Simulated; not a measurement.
# TiGe2N4 monolayer in a perpendicular field

Wanted: the out-of-plane response of the TiGe2N4 monolayer. A positive field points along +c.

Method: plane-wave DFT, PBE-D3(BJ), built-in PAW (set soft_1); PAW set soft_1.

### 1. The starting structure

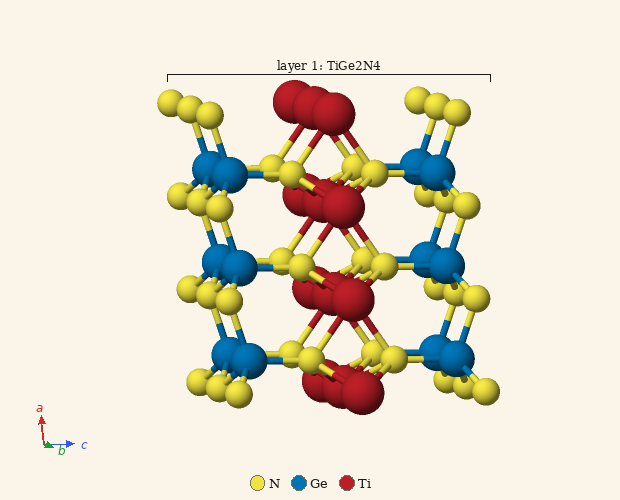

Start, viewed from the side, with the c axis across the page; nitrogen yellow, germanium blue, titanium red. 3×2×1 cells are drawn. Bonds to atoms that aren't drawn are left out. Some periodic images of atoms are drawn too.

The cell holds 7 atoms: 4 N, 2 Ge and 1 Ti. Its edges and angles: a = 3.020 Å, b = 3.020 Å, c = 45.602 Å, α = 90.0°, β = 90.0°, γ = 120.0°. Vacuum lies along c.

As a file:

```cif
data_structure
_symmetry_space_group_name_H-M 'P 1'
_symmetry_Int_Tables_number 1
_cell_length_a 3.0200
_cell_length_b 3.0200
_cell_length_c 45.6024
_cell_angle_alpha 90.000
_cell_angle_beta 90.000
_cell_angle_gamma 120.000
_cell_volume 360.19
loop_
_atom_site_label
_atom_site_type_symbol
_atom_site_fract_x
_atom_site_fract_y
_atom_site_fract_z
_atom_site_occupancy
N1 N 0.00000 0.00000 0.41993 1
Ge2 Ge 0.33333 0.66667 0.43282 1
N3 N 0.33333 0.66667 0.47317 1
Ti4 Ti 0.00000 0.00000 0.50000 1
N5 N 0.33333 0.66667 0.52683 1
Ge6 Ge 0.33333 0.66667 0.56718 1
N7 N 0.00000 0.00000 0.58007 1
```

### 2. Relaxation

The starting cell is a guess, so the in-plane lattice and the atoms are relaxed first, with the slab cut off from its images along the normal.

File input.yaml:

```yaml
crystal:
  lattice:
    - [3.02, 0.0, 0.0]
    - [-1.51, 2.6153967194, 0.0]
    - [0.0, 0.0, 45.6023765639]
  atoms:
    - { symbol: "N", position: [0.0, 0.0, 0.4199342544] }
    - { symbol: Ge, position: [0.3333333333, 0.6666666667, 0.4328231468] }
    - { symbol: "N", position: [0.3333333333, 0.6666666667, 0.4731719211] }
    - { symbol: Ti, position: [0.0, 0.0, 0.5] }
    - { symbol: "N", position: [0.3333333333, 0.6666666667, 0.5268280789] }
    - { symbol: Ge, position: [0.3333333333, 0.6666666667, 0.5671768532] }
    - { symbol: "N", position: [0.0, 0.0, 0.5800657456] }
  periodic: [true, true, false]
kpoints:
  mp_grid: { grid: [12, 12, 1] }
hamiltonian:
  xc: pbe
  dispersion: d3bj
  pseudopotentials: { kind: paw, paw: { folder: soft_1 } }
scf:
  occupations: { method: fermi_dirac, width: 0.05 }
  convergence: { dr2_threshold: 1.0e-09 }
relax:
  f_tol: 0.004
  max_steps: 90
  cell: {}
output:
  write_potential: true
  write_density: true
  volumetric_format: npy
```

Command:

```
$ dft run input.yaml --threads 2 --pin off --max-ram 3072MiB --backend cpu --events-out ev --progress --plain --runs-dir out
```

Numbers of over 12 decimals in the logs are rounded to 6 here.

The log of the run:

```text
Warning: relax.cell: scf.convergence.dr2_threshold = 1e-9 eV is looser than the 2.33822619111e-10 eV advised for a relaxation that steers and ends on the stress (1e-10 eV for each atom of the cell: 7, times the square of relax.cell.stress_2d_tol = 0.05 N/m over 17.3 Å (the atoms' height at the walk's start and 5 Å past either face), 2.890e-2 GPa, over a crystal's default 0.05). What an SCF threshold leaves in a stress goes as its square root, and in the free energy as the threshold itself, and one threshold admits the most on a small cell: [figures from the program's tests cut] Set scf.convergence.dr2_threshold to 2.33822619111e-10 eV or tighter. [rest of the remark cut]
Engine: dft, aarch64-unknown-linux-gnu
Pseudopotentials: kind: paw
Pseudopotential: N, paw, valence charge 5, recommended cutoff 420 eV (normal), soft_1/N.paw
Pseudopotential: Ge, paw, valence charge 14, recommended cutoff 420 eV (normal), soft_1/Ge.paw
Pseudopotential: Ti, paw, valence charge 12, recommended cutoff 420 eV (normal), soft_1/Ti.paw
Functional definition: PBE
  parameter kappa = 0.804
  parameter beta = 0.066725
  exchange = pbe_x(kappa = kappa, mu = beta*pi^2/3)
  correlation = pbe_c(beta = beta)
Crystal: 7 atoms, lattice volume = 360.190 Å³
Basis set: ecut = 420 eV, 6909 PW (Γ), exchange–correlation on 48×48×640 points (8 copies of the dense FFT grid, shifted against one another)
Bands: 37, of which v1, the nominal top of the filled ones, is band 30 counted from 1 (29 counted from 0)
Symmetry: 12 space group operations
Space group: P-6m2 (ITA 187), of the structure as read, at distance tolerance 7.1e-5 Å
k-points: 19 of 144 (time reversal used)
Non-local potential: N, projectors of the file, l = 0: 2, l = 1: 2, l = 2: 1
Non-local potential: Ge, projectors of the file, l = 0: 2, l = 1: 2, l = 2: 3, l = 3: 1
Non-local potential: Ti, projectors of the file, l = 0: 3, l = 1: 2, l = 2: 3, l = 3: 1
PAW form: soft (Blöchl's): semilocal exchange-correlation on the pseudo side does not see the compensation charge
PAW one-centre angular grid: N, 110 points (default); XC on 64 Gauss nodes
PAW one-centre angular grid: Ge, 590 points (default); XC on 64 Gauss nodes
PAW one-centre angular grid: Ti, 590 points (default); XC on 64 Gauss nodes
Initial density: superposition of atomic densities (neutral atoms: chi_scale 0, normalization atom)
Initial wavefunctions: pseudopotential atomic-orbital guess
Functional: x = pbe(κ = 0.804, μ = 0.219515), c = pbe(β = 0.066725)
SCF iter   1: F=—  HF=-12638.300312 eV  |F-HF|=—  |Δ(HF+E_count)|=         —  Δρ=9.10e-2  dr2=3.45e1  ethr=3.10e-3  ⟨swp⟩=10.6  Hψ=4329  notcnv=0  defer=15
preconditioner: auto → Resta (q_TF=auto, 2.024 Å⁻¹)  ε∞=1.6  [insulator: Δε(μ)=3.399 eV  Ē_g=19.192 eV  σ=0.050 eV  W_gap=1.00  n_scr=28 (ndim 8)  ℏωp=14.9 eV  f_vac=0.760  D(μ)=0.00/eV (n_scr^D=0)  ε∞_Penn≈1.6  vacuum switching on, ρ_ref=2.7e-2 e/Å³]
SCF iter   2: F=—  HF=-12639.053910 eV  |F-HF|=—  |Δ(HF+E_count)|=   7.54e-1  Δρ=1.58e-1  dr2=1.99e2  ethr=3.10e-3  ⟨swp⟩=5.0  Hψ=2293  notcnv=0  defer=39  recentre
preconditioner: auto → LDOS  [metal: Δε(μ)=0.027 eV  Ē_g=15.750 eV  σ=0.050 eV  W_gap=0.13  n_scr=28 (ndim 8)  ℏωp=14.1 eV  f_vac=0.766  D(μ)=6.19/eV (n_scr^D=24)  β→1.0]
SCF iter   3: F=—  HF=-12631.749577 eV  |F-HF|=—  |Δ(HF+E_count)|=    7.30e0  Δρ=4.69e-2  dr2=9.50e0  ethr=3.10e-3  ⟨swp⟩=5.1  Hψ=2307  notcnv=0  defer=19
SCF iter   4: F=—  HF=-12630.507671 eV  |F-HF|=—  |Δ(HF+E_count)|=    1.24e0  Δρ=2.19e-2  dr2=5.27e0  ethr=3.10e-3  ⟨swp⟩=5.1  Hψ=2070  notcnv=0  defer=25
SCF iter   5: F=—  HF=-12629.628775 eV  |F-HF|=—  |Δ(HF+E_count)|=   8.79e-1  Δρ=8.37e-3  dr2=2.75e-1  ethr=3.10e-3  ⟨swp⟩=4.4  Hψ=1546  notcnv=0  defer=35
SCF iter   6: F=—  HF=-12629.602781 eV  |F-HF|=—  |Δ(HF+E_count)|=   2.60e-2  Δρ=3.16e-3  dr2=5.17e-2  ethr=4.59e-4  ⟨swp⟩=3.1  Hψ=1353  notcnv=0  defer=35
SCF iter   7: F=—  HF=-12629.598952 eV  |F-HF|=—  |Δ(HF+E_count)|=   3.83e-3  Δρ=1.01e-3  dr2=4.99e-3  ethr=8.62e-5  ⟨swp⟩=3.4  Hψ=1295  notcnv=0  defer=35
SCF iter   8: F=—  HF=-12629.598583 eV  |F-HF|=—  |Δ(HF+E_count)|=   3.70e-4  Δρ=2.64e-4  dr2=4.27e-4  ethr=8.32e-6  ⟨swp⟩=3.1  Hψ=1438  notcnv=0  defer=35
SCF iter   9: F=—  HF=-12629.598462 eV  |F-HF|=—  |Δ(HF+E_count)|=   1.21e-4  Δρ=9.74e-5  dr2=1.84e-5  ethr=7.11e-7  ⟨swp⟩=3.7  Hψ=1619  notcnv=0  defer=35
SCF iter  10: F=—  HF=-12629.598450 eV  |F-HF|=—  |Δ(HF+E_count)|=   1.20e-5  Δρ=6.02e-5  dr2=2.17e-5  ethr=3.07e-8  ⟨swp⟩=3.1  Hψ=1455  notcnv=0  defer=35
SCF iter  11: F=—  HF=-12629.598447 eV  |F-HF|=—  |Δ(HF+E_count)|=   2.67e-6  Δρ=1.19e-5  dr2=1.01e-6  ethr=3.07e-8  ⟨swp⟩=2.7  Hψ=957  notcnv=0  defer=35
SCF iter  12: F=—  HF=-12629.598502 eV  |F-HF|=—  |Δ(HF+E_count)|=   5.48e-5  Δρ=2.72e-6  dr2=2.32e-8  ethr=1.68e-9  ⟨swp⟩=3.0  Hψ=1316  notcnv=0  defer=35
SCF iter  13: F=—  HF=-12629.598502 eV  |F-HF|=—  |Δ(HF+E_count)|=  8.57e-10  Δρ=1.37e-6  dr2=7.66e-9  ethr=3.86e-11  ⟨swp⟩=3.8  Hψ=1622  notcnv=0  defer=35
SCF iter  14: F=-12629.598502 eV  HF=-12629.598502 eV  |F-HF|=1.70e-9  |Δ(HF+E_count)|=   5.70e-9  Δρ=3.28e-7  dr2=2.74e-10  ethr=1.67e-12  ⟨swp⟩=10.8  Hψ=5974  notcnv=0
SCF 1 converged in 14 iterations: F = -12629.598502 eV  dr2 = 2.74e-10
  greatest PAW one-centre occupation: 0.999 electrons in one spin orbital (limit 2), on the Ti atom at site 3 (counted from 0), in its partial waves of l = 0
relax step   1: F+E_penalty+E_count = -12629.59850224 eV  Δ(F+E_penalty+E_count) = +0.000e0 eV  max|allowed force component| = 2.158e0 eV/Å  Δτ_max = 0.0000 Å  P = +3.253 N/m  Ω = 360.190 Å³  fix = [c, alpha, beta]  reactions: c +0.000 N/m  (14 SCF iters, accepted)
Crystal: 7 atoms, lattice volume = 366.989 Å³
Basis set: ecut = 420 eV, 7101 PW (Γ), exchange–correlation on 48×48×640 points (8 copies of the dense FFT grid, shifted against one another)
Initial density: handed on by an earlier stage of this run
Initial wavefunctions: those handed on with the density
iter 1 solved again at ethr=5.89e-4 eV; its pass at ethr=3.10e-3 eV (dr2=3.53e-1 eV) is discarded
SCF iter   1: F=—  HF=-12629.790224 eV  |F-HF|=—  |Δ(HF+E_count)|=         —  Δρ=1.09e-2  dr2=3.51e-1  ethr=5.89e-4  ⟨swp⟩=2.6  Hψ=4982  notcnv=0
preconditioner: auto → Resta (q_TF=auto, 2.017 Å⁻¹)  ε∞=1.7  [insulator: Δε(μ)=1.080 eV  Ē_g=17.098 eV  σ=0.050 eV  W_gap=1.00  n_scr=28 (ndim 8)  ℏωp=14.0 eV  f_vac=0.775  D(μ)=0.00/eV (n_scr^D=0)  ε∞_Penn≈1.7  vacuum switching on, ρ_ref=2.1e-2 e/Å³]
SCF iter   2: F=—  HF=-12629.770566 eV  |F-HF|=—  |Δ(HF+E_count)|=   1.97e-2  Δρ=7.69e-3  dr2=3.34e-1  ethr=5.85e-4  ⟨swp⟩=4.4  Hψ=1321  notcnv=0
[...]
SCF iter   7: F=—  HF=-12629.768959 eV  |F-HF|=—  |Δ(HF+E_count)|=   6.08e-5  Δρ=3.30e-5  dr2=2.76e-6  ethr=7.84e-8  ⟨swp⟩=2.9  Hψ=1073  notcnv=0  defer=20
SCF iter   8: F=—  HF=-12629.769011 eV  |F-HF|=—  |Δ(HF+E_count)|=   5.19e-5  Δρ=1.44e-5  dr2=2.79e-7  ethr=4.60e-9  ⟨swp⟩=3.2  Hψ=1292  notcnv=0  defer=20
SCF iter   9: F=—  HF=-12629.769011 eV  |F-HF|=—  |Δ(HF+E_count)|=   1.67e-7  Δρ=1.95e-6  dr2=8.12e-9  ethr=4.65e-10  ⟨swp⟩=3.1  Hψ=1335  notcnv=0  defer=20
SCF iter  10: F=—  HF=-12629.769011 eV  |F-HF|=—  |Δ(HF+E_count)|=   6.64e-9  Δρ=7.11e-7  dr2=1.35e-9  ethr=1.35e-11  ⟨swp⟩=3.4  Hψ=1584  notcnv=0  defer=20
SCF iter  11: F=-12629.769011 eV  HF=-12629.769011 eV  |F-HF|=3.64e-12  |Δ(HF+E_count)|=  2.62e-10  Δρ=2.39e-7  dr2=1.53e-10  ethr=1.67e-12  ⟨swp⟩=11.7  Hψ=5433  notcnv=0
SCF 3 converged in 11 iterations: F = -12629.769011 eV  dr2 = 1.53e-10
relax step   3: F+E_penalty+E_count = -12629.76901071 eV  Δ(F+E_penalty+E_count) = -4.607e-2 eV  max|allowed force component| = 1.441e-1 eV/Å  Δτ_max = 0.0718 Å  P = +0.551 N/m  Ω = 363.909 Å³  energy of the carried Pulay correction = -1.761e-3 eV  fix = [c, alpha, beta]  reactions: c +0.000 N/m  (11 SCF iters, accepted)
[...]
relax step   4: F+E_penalty+E_count = -12629.77100363 eV  Δ(F+E_penalty+E_count) = -1.993e-3 eV  max|allowed force component| = 2.900e-2 eV/Å  Δτ_max = 0.0124 Å  P = +0.285 N/m  Ω = 363.952 Å³  energy of the carried Pulay correction = -1.782e-3 eV  fix = [c, alpha, beta]  reactions: c +0.000 N/m  (9 SCF iters, accepted)
[...]
relax step   5: F+E_penalty+E_count = -12629.77101800 eV  Δ(F+E_penalty+E_count) = -1.437e-5 eV  max|allowed force component| = 1.005e-2 eV/Å  Δτ_max = 0.0022 Å  P = +0.023 N/m  Ω = 364.190 Å³  energy of the carried Pulay correction = -1.894e-3 eV  fix = [c, alpha, beta]  reactions: c +0.000 N/m  (8 SCF iters, accepted)
[...]
relax step   6: F+E_penalty+E_count = -12629.77099779 eV  Δ(F+E_penalty+E_count) = +2.021e-5 eV  max|allowed force component| = 2.844e-4 eV/Å  Δτ_max = 0.0003 Å  P = -0.003 N/m  Ω = 364.243 Å³  energy of the carried Pulay correction = -1.919e-3 eV  fix = [c, alpha, beta]  reactions: c -0.000 N/m  (6 SCF iters, accepted)
Initial wavefunctions: pseudopotential atomic-orbital guess (no wavefunctions were taken with the density)
iter 1 solved again at ethr=9.95e-8 eV; its pass at ethr=3.10e-3 eV (dr2=5.97e-5 eV) is discarded
SCF iter   1: F=—  HF=-12629.771990 eV  |F-HF|=—  |Δ(HF+E_count)|=         —  Δρ=5.54e-5  dr2=5.13e-7  ethr=9.95e-8  ⟨swp⟩=6.4  Hψ=7511  notcnv=0
preconditioner: auto → Resta (q_TF=auto, 2.020 Å⁻¹)  ε∞=1.7  [insulator: Δε(μ)=1.308 eV  Ē_g=17.146 eV  σ=0.050 eV  W_gap=1.00  n_scr=28 (ndim 8)  ℏωp=14.0 eV  f_vac=0.770  D(μ)=0.00/eV (n_scr^D=0)  ε∞_Penn≈1.7  vacuum switching on, ρ_ref=2.1e-2 e/Å³]
SCF iter   2: F=—  HF=-12629.772622 eV  |F-HF|=—  |Δ(HF+E_count)|=   6.33e-4  Δρ=2.87e-5  dr2=4.19e-7  ethr=8.55e-10  ⟨swp⟩=4.2  Hψ=1916  notcnv=0
SCF iter   3: F=—  HF=-12629.772885 eV  |F-HF|=—  |Δ(HF+E_count)|=   2.63e-4  Δρ=1.70e-5  dr2=9.23e-7  ethr=6.98e-10  ⟨swp⟩=2.5  Hψ=1294  notcnv=0
SCF iter   4: F=—  HF=-12629.772985 eV  |F-HF|=—  |Δ(HF+E_count)|=   9.94e-5  Δρ=3.57e-6  dr2=1.66e-8  ethr=6.98e-10  ⟨swp⟩=3.3  Hψ=1248  notcnv=0
SCF iter   5: F=-12629.773004 eV  HF=-12629.773003 eV  |F-HF|=4.44e-7  |Δ(HF+E_count)|=   1.83e-5  Δρ=5.56e-7  dr2=7.06e-10  ethr=1.67e-12  ⟨swp⟩=14.9  Hψ=6937  notcnv=0
SCF 7 converged in 5 iterations: F = -12629.773004 eV  dr2 = 7.06e-10
relax step   7: F+E_penalty+E_count = -12629.77300351 eV  Δ(F+E_penalty+E_count) = -2.006e-3 eV  max|allowed force component| = 1.496e-4 eV/Å  Δτ_max = 0.0000 Å  P = +0.035 N/m  Ω = 364.243 Å³  fix = [c, alpha, beta]  reactions: c +0.000 N/m  stress off target by 3.54e-2 N/m on what of the cell is left free  SCF on the basis re-selected at this cell (its energy is not comparable with the rows above)  (5 SCF iters)
basis re-selected at this cell: Δ(F+E_penalty+E_count) = -2.006e-3 eV, ΔP = +0.039 N/m vs the last step (what re-selecting the basis moved, of the pressure what is left beyond the Pulay correction that the steps carried, after the strain that the cell walked since its last selection, with what the two solves' SCF thresholds leave and, on support functions, any second-order correction that the steps lacked; it is no m [...]
WARN: The output density's exchange-correlation potential varies sharply where the density is thin. Do not read a vacuum level from v_tot or v_xc, or from such a field of the output density. On a cell that repeats whose density bears no net charge and no dipole along the vacuum's axis use v_es (v_loc + v_h of the components); under efield.dipole_correction with no amplitude use v_es + v_field, which holds any externa [...]
SCF converged after 5 iterations
Free energy (F): -12629.773004 eV
Harris-Foulkes:  -12629.773003 eV  (|F-HF|=4.44e-7)
Internal energy: -12629.773003 eV  (E = F + TS)
E sigma→0 (E₀):  -12629.773003 eV
Entropy (-TS):   -0.000001 eV (-0.000 meV/atom)
Fermi energy:    -6.255468 eV
--- Per-component energies (eV) ---
  E_band       = -1396.611984
  E_kinetic    = 979.070600
  E_local      = -347279.922014  (includes V_loc(G=0)·N_el)
  E_nonlocal   = 645.157657
  E_hartree    = 172844.262729
  E_xc         = -496.045890
  E_vxc        = -575.954395  (∫ρ·V_xc dr)
  E_paw        = -5590.085910  (= ΣΔE_a)
  E_vpaw       = -853.501693  (= ΣTr[D̂ρ^β])
  E_aug_tail   = 0.003312  (compensation charges beyond the density's cutoff)
  E_ewald      = 166269.430124
  E_disp       = -1.643610  (pairwise vdW)
  E_smearing   = -0.000001  (= −TS)
  E_closure    = 0.000000  (closes the sum)
  Σ components = -12629.773004   (vs F -12629.773004, Δ=0.00e0)
--- Forces (eV/Å), atoms counted from 1 ---
  atom   1  N      0.00000000    -0.00000000    -0.00014958
  atom   2  Ge     0.00000000     0.00000000     0.00002615
  atom   3  N      0.00000000    -0.00000000    -0.00007954
  atom   4  Ti    -0.00000000    -0.00000000     0.00000000
  atom   5  N     -0.00000000    -0.00000000     0.00007954
  atom   6  Ge     0.00000000     0.00000000    -0.00002615
  atom   7  N     -0.00000000    -0.00000000     0.00014958
  max |Σ_I F_I| component: 1.10e-15 eV/Å
--- 2D stress c σ (N/m, compression-positive) ---
        0.035410      -0.000000       0.000000
       -0.000000       0.035410       0.000000
        0.000000       0.000000       0.000000
  P = ½ c Tr σ = 0.0354 N/m
--- Band table (eV; the first three rows and the last of 19) ---
  k-point 0: bands = [... 26 lower, -8.3987, -7.4543, -7.4543, -7.0592, -5.0042, -3.4858, -3.3274, -2.7864, ... 3 higher]
  k-point 1: bands = [... 26 lower, -8.4679, -7.6346, -7.5605, -6.9042, -4.8021, -3.4249, -3.3269, -2.6505, ... 3 higher]
  k-point 2: bands = [... 26 lower, -8.4421, -7.9481, -7.8293, -6.9268, -4.9004, -3.3479, -3.2375, -2.6689, ... 3 higher]
  k-point 18: bands = [... 26 lower, -9.1631, -8.9038, -7.7178, -7.1616, -5.2209, -4.1069, -2.5356, -2.1181, ... 3 higher]
  the weakly bound empty levels are not read free of the cell's end (no_gap_told)
--- Relaxed structure (6 steps of the walk, 6 accepted, 1 SCFs on fresh bases) ---
  F+E_penalty+E_count = -12629.77300351 eV   max|allowed force component| = 1.496e-4 eV/Å   (the final SCF, on the basis selected at the relaxed cell)
  cell:  # Å, volume = 364.2432 Å³
    - [3.036943, 0, 0]
    - [-1.518472, 2.630070, 0]
    - [0, 0, 45.6023765639]
  atoms:
    - { symbol: N, position: [1.0590236094359164e-17, -5.132388861038226e-17, 0.420038] }
    - { symbol: Ge, position: [0.333333, 0.666667, 0.433720] }
    - { symbol: N, position: [0.333333, 0.666667, 0.474874] }
    - { symbol: Ti, position: [1.0573552618555012e-17, -5.135725556199065e-17, 0.5] }
    - { symbol: N, position: [0.333333, 0.666667, 0.525126] }
    - { symbol: Ge, position: [0.333333, 0.666667, 0.566280] }
    - { symbol: N, position: [1.0556869142750788e-17, -5.1390622513599013e-17, 0.579962] }
```

Elapsed: 93 s, on 2 threads of Arm Neoverse V2, shared host; peak memory 0.68 GiB.

The steps of the relaxation:

```csv
step,energy less that of the first step (eV),largest force component (eV/Å),volume (Å³)
1,0.0000,2.1579,360.19
2,-0.1244,0.3476,366.99
3,-0.1705,0.1441,363.91
4,-0.1725,0.0290,363.95
5,-0.1725,0.0100,364.19
6,-0.1725,0.0003,364.24
7*,-0.1745,0.0001,364.24
```

Relaxation steps marked * repeat the geometry before them on a plane-wave basis chosen anew for their cell, so energy and pressure can jump there.

Forces are held to the 12 operations that the run works with; a distortion that breaks them can't arise in this run.

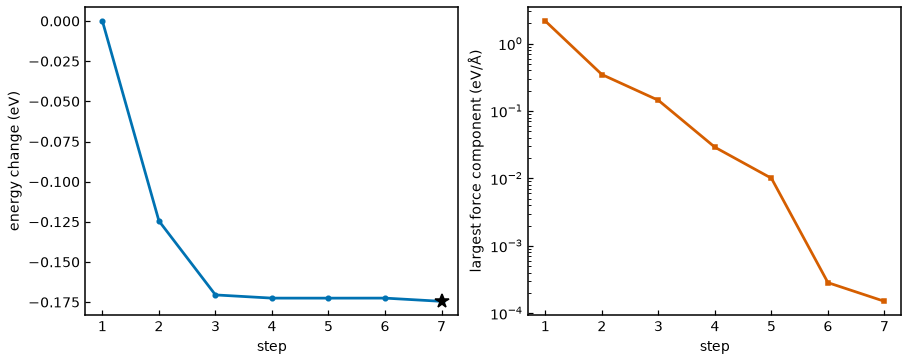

Energy and largest force along the relaxation. Stars mark steps on a basis chosen anew.

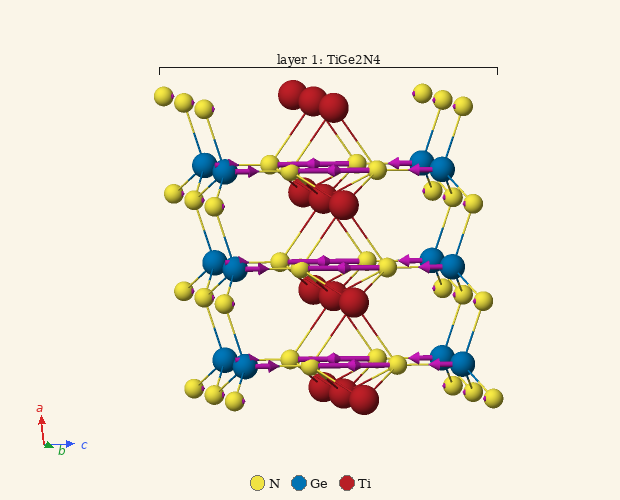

Displacements in the relaxation, exaggerated, measured against the changing cell; the longest in the cell stands for 0.08 Å. Bonds to atoms that aren't drawn are left out. 3×2×1 cells are drawn. Some periodic images of atoms are drawn too.

```csv
cell as run,before,after,change
a (Å),3.020,3.037,+0.6 %
b (Å),3.020,3.037,+0.6 %
```

The atoms that moved most (Å, along periodic axes as changes of fractional coordinates times the final cell, across vacuum about the mean position):

```csv
atom,dx,dy,dz,length
N3,0.000,0.000,0.078,0.078
N5,0.000,0.000,-0.078,0.078
Ge2,0.000,0.000,0.041,0.041
Ge6,0.000,0.000,-0.041,0.041
```

Final coordinates:

```xyz
7
Lattice="3.0369 0.0000 0.0000 -1.5185 2.6301 0.0000 0.0000 0.0000 45.6024" Properties=species:S:1:pos:R:3
N     0.0000    0.0000   19.1547
Ge    0.0000    1.7534   19.7787
N     0.0000    1.7534   21.6554
Ti    0.0000    0.0000   22.8012
N     0.0000    1.7534   23.9470
Ge    0.0000    1.7534   25.8237
N     0.0000    0.0000   26.4477
```

The lattice constant a goes from 3.020 to 3.037 Å.

[end of part 1 of 2]

[Logs are printed without paths, hosts, clocks, repeated set-up lines and the standing remarks that a program may print on its own settings, such as how far it seeks lower states.]

[Hosts, paths, dates, database ids (printed as entryN), source tags and the programs' standing remarks are cut or masked in the printed files.]

[Maps of the electrostatic potential energy from the program leave out the sawtooth potential of an applied field or a dipole correction, so their vacuum need not be flat; planar profiles and work functions include it.]
